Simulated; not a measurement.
# Layer-resolved density of states of Ir(221)

The density of states of Ir(221), projected onto the atoms of each layer (LDA, 22 × 8 k-points in the plane). Symbols along the top name the layers, the dashed line is the Fermi level. The brightest or darkest 1 % of values share one colour.

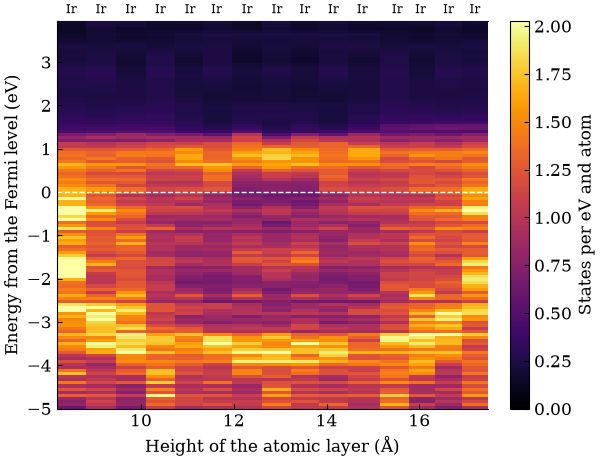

Within 1 eV of the Fermi level the lowest layer holds 1.65 states per eV and atom, the topmost 1.45 and the middle one 1.05. Near the lower face the layers keep the bulk's spacing, near the upper one they are relaxed. Spin–orbit coupling is left out.

Values given without a source come from calculations.

Run time: 6.7 min on 4 threads of Arm Neoverse V2, shared host (SCF and DOS, LDA, Ir, 15 atoms, k-mesh 22×8×1, cutoff 420 eV).
